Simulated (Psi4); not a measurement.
**GaF (SMILES [F][Ga]): MP2/def2-SVP (density fitting, density fitting for correlation, sweep point 3)**

Aim: the vertical ionisation energy of GaF at MP2/def2-SVP (density fitting, density fitting for correlation, sweep point 3), from 2 runs. 

The calculation is run with Psi4 1.11.

4 further runs of the same task are left out: 4 set aside as unsound or not needed.

**1. The molecule**

GaF has 2 atoms, charge 0, and is taken as a singlet. SMILES: `[F][Ga]`. Geometry: relaxed at PBE0-D4/def2-TZVP.

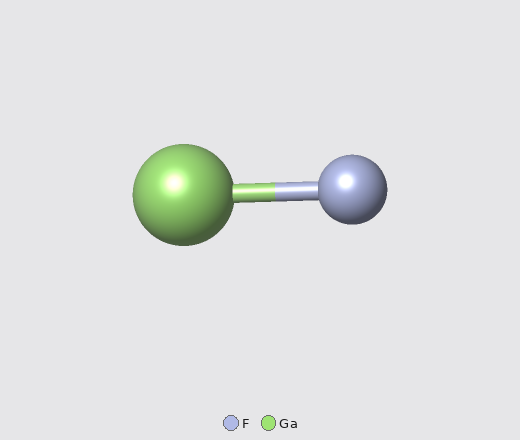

The structure, seen from a chosen angle (fluorine light blue, gallium green).

**2. The energy at MP2/def2-SVP (density fitting, density fitting for correlation, sweep point 3)**

calc.py

```python
import psi4

psi4.set_memory(1600000000)
psi4.set_num_threads(1)
psi4.core.set_output_file('psi4.out', False)

geom = psi4.geometry("""
0 1
F      0.00000000     0.00000000     0.01190527
Ga     0.00000000     0.00000000     3.38799548
units bohr
symmetry c1
""")

psi4.set_options({
    'puream': True,
    'scf_type': 'df',
    'num_frozen_docc': 10,
    'd_convergence': 0.0001,
    'e_convergence': 0.0001,
})

E = psi4.energy("mp2/def2-SVP")
print('E =', round(E, 9))
```

Launch:

```
$ python calc.py
```

psi4.out:

```text
[...]
  Running in c1 symmetry.
[...]
  Nuclear repulsion =   82.639971874448236
[...]
  Multiplicity = 1
[...]
  Nalpha       = 20
  Nbeta        = 20
[...]
    Number of basis functions: 46
[...]
   @DF-RHF iter   1: -2021.30536277314309   -3.85667e+00   4.58321e-02 ADIIS/DIIS
[...]
   @DF-RHF iter   6: -2022.41124250114899   -1.97093e-05   1.08771e-05 DIIS
[...]
    Orbital Energies [Eh]
    ---------------------
    Doubly Occupied:
       1A   -378.794117     2A    -48.163868     3A    -42.502853
       4A    -42.502853     5A    -42.501025     6A    -26.207001
       7A     -6.406847     8A     -4.499513     9A     -4.499513
      10A     -4.494517    11A     -1.466490    12A     -1.210425
      13A     -1.210425    14A     -1.205997    15A     -1.205997
      16A     -1.200920    17A     -0.627751    18A     -0.572862
      19A     -0.572862    20A     -0.365153
[...]
  @DF-RHF Final Energy: -2022.41124250114899
   => Energetics <=
    Nuclear Repulsion Energy =             82.6399718744482357
    One-Electron Energy =               -2989.6778442509466913
    Two-Electron Energy =                 884.6266298753494084
    Total Energy =                      -2022.4112425011489904
[...]
 Multipole Moments:
 ------------------------------------------------------------------------------------
     Multipole            Electronic (a.u.)      Nuclear  (a.u.)        Total (a.u.)
 ------------------------------------------------------------------------------------
 L = 1.  Multiply by 2.5417464519 to convert [e a0] to [Debye]
 Dipole X            :          0.0000000            0.0000000            0.0000000
 Dipole Y            :          0.0000000            0.0000000            0.0000000
 Dipole Z            :          2.0555236           -1.2049111            0.8506125
 Magnitude           :                                                    0.8506125
[...]
```

Standard output:

```text
E = -2022.790660822
```

Wall time 2.9 s (1 thread of Intel Xeon at 2.70GHz, shared host); peak memory 0.2 GiB.

**3. The doublet cation at the same level**

fga.py

```python
import psi4

psi4.set_memory('1600 MB')
psi4.set_num_threads(1)
psi4.set_output_file('fga.out', False)

m = psi4.geometry("""
1 2
F      0.00000000     0.00000000     0.01190527
Ga     0.00000000     0.00000000     3.38799548
units au
symmetry c1
""")

options = {'basis': 'def2-SVP', 'reference': 'uhf', 'puream': True, 'scf_type': 'df', 'num_frozen_docc': 10, 'd_convergence': 0.0001, 'e_convergence': 0.0001, 'maxiter': 100}
psi4.set_options(options)

energy_value = psi4.energy('mp2', molecule=m)
print('E =', round(energy_value, 9))
```

Launch:

```
$ python fga.py
```

fga.out:

```text
[...]
  Running in c1 symmetry.
[...]
  Nuclear repulsion =   82.639971874448236
[...]
  Multiplicity = 2
[...]
  Nalpha       = 20
  Nbeta        = 19
[...]
    Number of basis functions: 46
[...]
   @DF-UHF iter   1: -2021.07537462434834   -3.62668e+00   4.48230e-02 ADIIS/DIIS
[...]
   @DF-UHF iter   6: -2022.06684624078594   -6.04206e-05   3.14904e-05 DIIS
[...]
   @S^2 Observed:                7.630684928E-01
[...]
    Orbital Energies [Eh]
    ---------------------
    Alpha Occupied:
       1A   -379.159926     2A    -48.525792     3A    -42.864780
       4A    -42.864780     5A    -42.862762     6A    -26.506301
       7A     -6.772337     8A     -4.864188     9A     -4.864188
      10A     -4.858391    11A     -1.760411    12A     -1.574851
      13A     -1.574851    14A     -1.568721    15A     -1.568721
      16A     -1.559457    17A     -0.926296    18A     -0.851912
      19A     -0.851912    20A     -0.724071
    Alpha Virtual:
      21A     -0.222392    22A     -0.222392    23A     -0.110206
      24A     -0.016609    25A      0.147393    26A      0.147393
[...]
  @DF-UHF Final Energy: -2022.06684624078594
   => Energetics <=
    Nuclear Repulsion Energy =             82.6399718744482357
    One-Electron Energy =               -2976.1320747479821875
    Two-Electron Energy =                 871.4252566327478462
    Total Energy =                      -2022.0668462407861625
  UHF NO Occupations:
  HONO-2 :   18  A 1.9998454
  HONO-1 :   19  A 1.9939086
[...]
 Multipole Moments:
 ------------------------------------------------------------------------------------
     Multipole            Electronic (a.u.)      Nuclear  (a.u.)        Total (a.u.)
 ------------------------------------------------------------------------------------
 L = 1.  Multiply by 2.5417464519 to convert [e a0] to [Debye]
 Dipole X            :          0.0000000            0.0000000            0.0000000
 Dipole Y            :          0.0000000            0.0000000            0.0000000
 Dipole Z            :          3.0978600           -1.2049111            1.8929489
 Magnitude           :                                                    1.8929489
[...]
```

The script printed:

```text
E = -2022.424369896
```

Wall time 2.7 s (1 thread of Intel Xeon at 2.70GHz, shared host); peak memory 0.2 GiB.

**4. Summary of results**

At MP2/def2-SVP (density fitting, density fitting for correlation, sweep point 3), 10 core orbitals frozen:

| quantity | value |
| --- | --- |
| singlet GaF: total energy | -2022.79066 Eh |
| singlet GaF: HOMO energy (Hartree–Fock orbitals) | -9.94 eV |
| singlet GaF: LUMO energy (Hartree–Fock orbitals) | 1.26 eV |
| singlet GaF: HOMO–LUMO gap (Hartree–Fock orbitals) | 11.20 eV |
| singlet GaF: correlation energy (10 core orbitals frozen) | -379.4 mEh |
| doublet cation: total energy | -2022.42437 Eh |
| doublet cation: HOMO energy (Hartree–Fock orbitals) (highest over α and β) | -19.70 eV |
| doublet cation: LUMO energy (Hartree–Fock orbitals) (lowest over α and β) | -8.86 eV |
| doublet cation: correlation energy (10 core orbitals frozen) | -357.5 mEh |
| doublet cation: ⟨S²⟩ of the reference determinant | 0.763 |
| vertical ionisation energy (to the doublet cation) | 9.967 eV |

What this shows: The vertical ionisation energy comes to 9.97 eV (962 kJ/mol).
